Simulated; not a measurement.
# CH4SSi: interaction energy of a dimer with the counterpoise correction

How strongly do two molecules of CH4SSi bind, and how much of that is basis error? The task is the interaction energy of a dimer with the counterpoise correction, for CH4SSi.

All numbers are computed with the Python package of the program. Level of theory: Hartree-Fock/def2-SVP.

## Step 1: The system

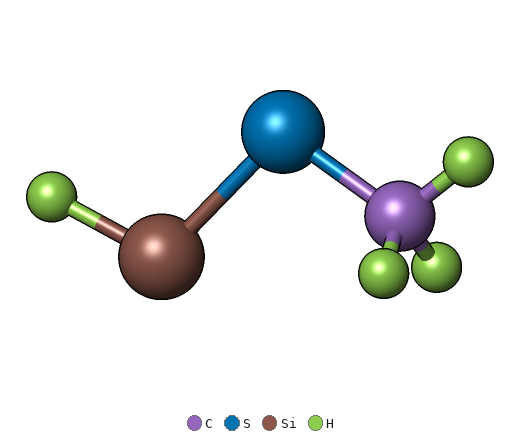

The starting structure, viewed from a chosen angle; carbon purple, sulfur blue, silicon brown, hydrogen green.

The script holds or builds the structure itself.

## Step 2: Script

dimer_ch4ssi.py

```python
# -*- coding: utf-8 -*-
import dft as az

FIRST = [
    ("C", (-0.8225, 0.6531, -0.3002)),
    ("S", (-0.14, -0.3446, 0.967)),
    ("Si", (1.62, -1.1031, 0.0388)),
    ("H", (-1.7244, 1.1457, 0.0643)),
    ("H", (-0.1913, 1.5044, -0.6037)),
    ("H", (-1.1072, 0.1236, -1.2033)),
    ("H", (2.3657, -1.9791, 1.0369)),
]
SECOND = [
    ("C", (3.8036, 1.0593, 2.4687)),
    ("S", (4.6733, 2.5316, 2.0908)),
    ("Si", (3.1742, 3.7024, 1.1335)),
    ("H", (4.4564, 0.3747, 3.011)),
    ("H", (2.9615, 1.1906, 3.1678)),
    ("H", (3.4293, 0.5099, 1.6113)),
    ("H", (3.7661, 5.0565, 0.7653)),
]

def energy(atoms, ghosts=()):
    molecule = az.Crystal.molecule()
    for symbol, xyz in atoms:
        molecule = molecule.atom(symbol, xyz)
    calc = (
        molecule.calculation()
        .basis(gaussian="def2-SVP")
        .functional("hf")
    )
    deck = calc.input()
    if ghosts:
        deck = deck.set(az.key.basis.gaussian.ghost_atoms, [{"symbol": s, "position_ang": list(xyz)} for s, xyz in ghosts])
    return az.Session.from_dict(deck).plan().execute().report["free_energy_ev"]

both = energy(FIRST + SECOND)
alone = energy(FIRST) + energy(SECOND)
ghosted = energy(FIRST, SECOND) + energy(SECOND, FIRST)
print(f"dimer {both:.6f} eV")
print(f"interaction, uncorrected   {96.485332 * (both - alone):8.3f} kJ/mol")
print(f"interaction, counterpoise  {96.485332 * (both - ghosted):8.3f} kJ/mol")
print(f"basis-set superposition    {96.485332 * (alone - ghosted):8.3f} kJ/mol")
```

## Step 3: What the engine is handed

The package turns the script's settings into the engine's input (first run):

```yaml
crystal:
  periodic: [false, false, false]
  atoms:
    - { symbol: C, position_ang: [-0.8225, 0.6531, -0.3002] }
    - { symbol: S, position_ang: [-0.14, -0.3446, 0.967] }
    - { symbol: Si, position_ang: [1.62, -1.1031, 0.0388] }
    - { symbol: H, position_ang: [-1.7244, 1.1457, 0.0643] }
    - { symbol: H, position_ang: [-0.1913, 1.5044, -0.6037] }
    - { symbol: H, position_ang: [-1.1072, 0.1236, -1.2033] }
    - { symbol: H, position_ang: [2.3657, -1.9791, 1.0369] }
    - { symbol: C, position_ang: [3.8036, 1.0593, 2.4687] }
    - { symbol: S, position_ang: [4.6733, 2.5316, 2.0908] }
    - { symbol: Si, position_ang: [3.1742, 3.7024, 1.1335] }
    - { symbol: H, position_ang: [4.4564, 0.3747, 3.011] }
    - { symbol: H, position_ang: [2.9615, 1.1906, 3.1678] }
    - { symbol: H, position_ang: [3.4293, 0.5099, 1.6113] }
    - { symbol: H, position_ang: [3.7661, 5.0565, 0.7653] }
basis:
  gaussian:
    orbitals: def2-SVP
hamiltonian:
  xc: hf
```

## Step 4: Running it

Run with:

```console
> python dimer_ch4ssi.py
```

The log of the run:

```text
dimer -39531.461211 eV
interaction, uncorrected      2.704 kJ/mol
interaction, counterpoise     4.900 kJ/mol
basis-set superposition       2.196 kJ/mol
```

Run time: 8.5 s. Hardware: 1 thread of Intel Xeon 6975P-C (Granite Rapids), shared host; peak memory 0.38 GiB.

## Step 5: What changed from run to run

The engine's inputs for some of the other runs:

Run 2, against run 1:

```diff
@@ -11,7 +10,0 @@
-    - { symbol: C, position_ang: [3.8036, 1.0593, 2.4687] }
-    - { symbol: S, position_ang: [4.6733, 2.5316, 2.0908] }
-    - { symbol: Si, position_ang: [3.1742, 3.7024, 1.1335] }
-    - { symbol: H, position_ang: [4.4564, 0.3747, 3.011] }
-    - { symbol: H, position_ang: [2.9615, 1.1906, 3.1678] }
-    - { symbol: H, position_ang: [3.4293, 0.5099, 1.6113] }
-    - { symbol: H, position_ang: [3.7661, 5.0565, 0.7653] }
```

Run 4, against run 1:

```diff
@@ -11,7 +10,0 @@
-    - { symbol: C, position_ang: [3.8036, 1.0593, 2.4687] }
-    - { symbol: S, position_ang: [4.6733, 2.5316, 2.0908] }
-    - { symbol: Si, position_ang: [3.1742, 3.7024, 1.1335] }
-    - { symbol: H, position_ang: [4.4564, 0.3747, 3.011] }
-    - { symbol: H, position_ang: [2.9615, 1.1906, 3.1678] }
-    - { symbol: H, position_ang: [3.4293, 0.5099, 1.6113] }
-    - { symbol: H, position_ang: [3.7661, 5.0565, 0.7653] }
@@ -20,0 +14,8 @@
+    ghost_atoms:
+      - { symbol: C, position_ang: [3.8036, 1.0593, 2.4687] }
+      - { symbol: S, position_ang: [4.6733, 2.5316, 2.0908] }
+      - { symbol: Si, position_ang: [3.1742, 3.7024, 1.1335] }
+      - { symbol: H, position_ang: [4.4564, 0.3747, 3.011] }
+      - { symbol: H, position_ang: [2.9615, 1.1906, 3.1678] }
+      - { symbol: H, position_ang: [3.4293, 0.5099, 1.6113] }
+      - { symbol: H, position_ang: [3.7661, 5.0565, 0.7653] }
```

Run 5, against run 1:

```diff
@@ -4,7 +3,0 @@
-    - { symbol: C, position_ang: [-0.8225, 0.6531, -0.3002] }
-    - { symbol: S, position_ang: [-0.14, -0.3446, 0.967] }
-    - { symbol: Si, position_ang: [1.62, -1.1031, 0.0388] }
-    - { symbol: H, position_ang: [-1.7244, 1.1457, 0.0643] }
-    - { symbol: H, position_ang: [-0.1913, 1.5044, -0.6037] }
-    - { symbol: H, position_ang: [-1.1072, 0.1236, -1.2033] }
-    - { symbol: H, position_ang: [2.3657, -1.9791, 1.0369] }
@@ -20,0 +14,8 @@
+    ghost_atoms:
+      - { symbol: C, position_ang: [-0.8225, 0.6531, -0.3002] }
+      - { symbol: S, position_ang: [-0.14, -0.3446, 0.967] }
+      - { symbol: Si, position_ang: [1.62, -1.1031, 0.0388] }
+      - { symbol: H, position_ang: [-1.7244, 1.1457, 0.0643] }
+      - { symbol: H, position_ang: [-0.1913, 1.5044, -0.6037] }
+      - { symbol: H, position_ang: [-1.1072, 0.1236, -1.2033] }
+      - { symbol: H, position_ang: [2.3657, -1.9791, 1.0369] }
```

Lines on the test bed's own set-up are left out of the output.

A comment line of the script is reworded here; the code is as run.

## Step 6: The engine's runs

One row for each of the 5 runs:

```tsv
run	system	ghost atoms	energy (eV)	SCF cycles	CPU time (s)
1	C2H8S2Si2	not set	-39531.4612	13	3.5
2	CH4SSi	not set	-19765.7447	11	0.54
3	CH4SSi	not set	-19765.7446	11	0.51
4	CH4SSi	a list of 7	-19765.7601	12	1.5
5	CH4SSi	a list of 7	-19765.7519	12	1.4
```

Totals carry meaning only in balanced differences at one level of theory.

## Step 7: Results

| quantity | value |
| --- | --- |
| interaction energy, uncorrected | 2.704 kJ/mol |
| interaction energy, counterpoise | 4.900 kJ/mol |
| runs compared | 5 |

**Reading.** The pair is unbound at this geometry and level. Uncorrected it is 2.704 kJ/mol, with the counterpoise correction 4.900 kJ/mol; the difference, 2.20 kJ/mol, is the superposition error. The pose is repulsive. Notes:
- The dimer is a generated trial pose of unrelaxed monomers, not a minimum, so the figure is no binding energy, and the basis set is small.
- This level lacks the dispersion part of the attraction (electrostatics and induction are there), which can decide the sign where the interaction is weak.
